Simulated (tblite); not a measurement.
# Run report: C$_{6}$H$_{15}$Ga, frequency calculation

System: C$_{6}$H$_{15}$Ga (triethylgallium), SMILES C[CH2][Ga]([CH2]C)[CH2]C.
Method: GFN2-xTB harmonic vibrations, gas phase (tblite 0.8.0).

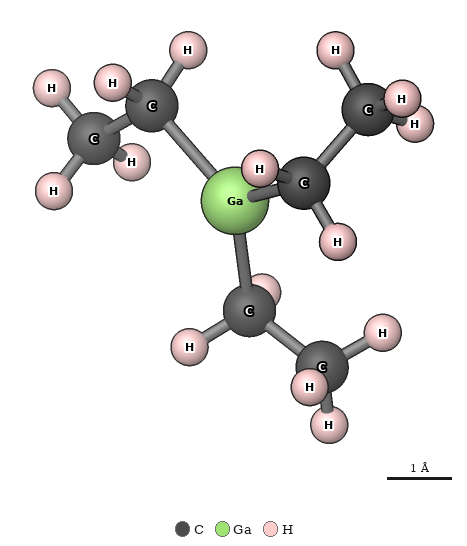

The structure as given in the input (ball-and-stick view, seen at a tilt). Sticks mark near contacts. Bond lengths as drawn: C–C 1.53 Å, C–Ga 2.08 Å and C–H 1.09 to 1.10 Å.

## The input
```
{"job": {"kind": "ir", "xc": "GFN2-xTB", "basis": "xTB"}, "charge": 0, "multiplicity": 1}
C     -1.356182     2.579109     0.369370
C     -1.026004     1.692591    -0.838975
Ga     0.174383     0.087572    -0.289579
C     -0.531001    -1.866470    -0.361940
C     -2.025285    -1.920821    -0.690610
C      2.106842     0.432096     0.395827
C      2.914885    -0.867862     0.457862
H     -1.952312     3.443947     0.072613
H     -0.441180     2.942621     0.841113
H     -1.919040     2.017655     1.116894
H     -1.958170     1.341353    -1.297954
H     -0.514192     2.302241    -1.595060
H      0.030734    -2.441867    -1.108495
H     -0.346856    -2.356540     0.602621
H     -2.388360    -2.949486    -0.729294
H     -2.605075    -1.384136     0.062702
H     -2.221984    -1.457256    -1.658690
H      2.078013     0.892435     1.391671
H      2.613014     1.154233    -0.257415
H      2.417580    -1.599490     1.097403
H      3.917267    -0.697610     0.854620
H      3.012100    -1.305545    -0.537070
```

The first line tells a small driver script what to run in tblite; the rest is the geometry in Å.

Run on 1 CPU thread, shared host.

Run as:
```bash
OMP_NUM_THREADS=1 python <driver script> task.json out
```

## What the program printed
```
mode    cm-1     km/mol
  1     -30.4      0.02
  2      23.4      0.02
  3      41.8      0.01
  4      68.9      0.26
  5      86.3      0.44
  6      96.0      1.08
  7     155.1      0.79
  8     183.6      2.92
  9     193.9      0.27
 10     220.8      6.71
 11     234.0     12.29
 12     238.3     17.52
 13     395.9      0.68
 14     471.0     67.11
 15     476.1     81.65
 16     553.0      0.59
 17     586.7     61.41
 18     607.1    102.60
 19     909.4      0.18
 20     913.0      2.28
 21     921.7      4.70
 22     972.1     10.60
 23     972.4      6.36
 24     978.3      9.76
 25    1031.7      3.01
 26    1038.3      4.85
 27    1042.3      6.89
 28    1200.2     30.75
 29    1203.8     19.48
 30    1211.4      6.21
 31    1218.7      0.42
 32    1220.0      6.37
 33    1226.2      4.54
 34    1404.2      0.80
 35    1406.2      0.23
 36    1406.5      0.41
 37    1451.0      3.03
 38    1458.9      0.55
 39    1462.1      0.18
 40    1494.8      1.05
 41    1496.4      0.96
 42    1497.6      0.89
 43    1499.3      2.06
 44    1500.7      3.05
 45    1503.4      2.74
 46    2879.6      0.91
 47    2881.6     89.68
 48    2884.2     60.50
 49    2892.5      9.96
 50    2899.3     74.41
 51    2900.9     60.74
 52    2973.3     49.18
 53    2974.1     90.53
 54    2975.1     80.72
 55    2977.1     22.47
 56    2978.9     54.09
 57    2979.2     52.55
 58    2986.7     12.35
 59    2988.0     32.75
 60    2989.4     48.36
ZPE 493.237  H(298)-E 529.676  G(298)-E 391.936 kJ/mol  S 461.98 J/(mol K)
```

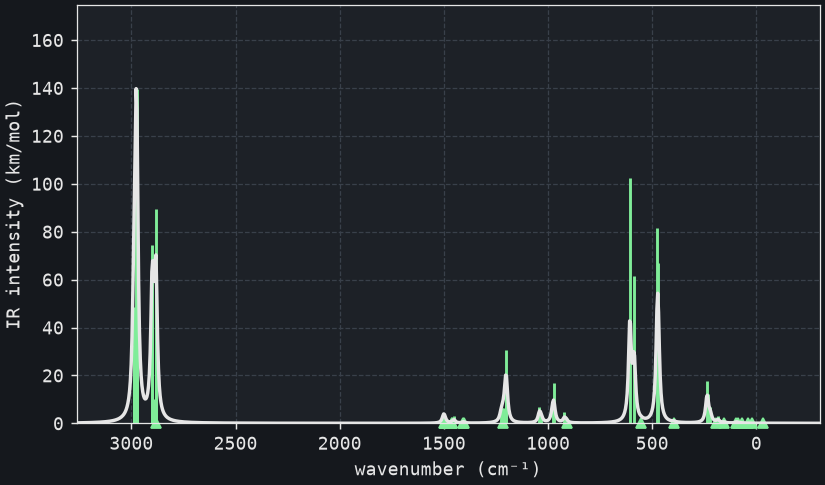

Harmonic infrared spectrum, unscaled: sticks (degenerate modes added up, dark ones marked on the axis) with a Lorentzian envelope of 16 cm⁻¹ full width, scaled to the tallest stick; imaginary modes are drawn at negative wavenumbers. 60 modes from 30i to 2989 cm⁻¹, 1 imaginary beyond 8i (30i cm⁻¹): not a clean minimum; so soft a mode can be a shallow saddle, an incomplete relaxation or noise of the force constants. The strongest line is at 2974 cm⁻¹ (140 km/mol).

## Results in brief

```csv
quantity,value
outcome,converged
total energy,−588.5584 eV
zero-point energy,117.8860 kcal/mol
wall time,0.96 s
peak memory,0.2 GiB
```

Hardware: one thread of Arm Neoverse V1. The machine was shared with other jobs.
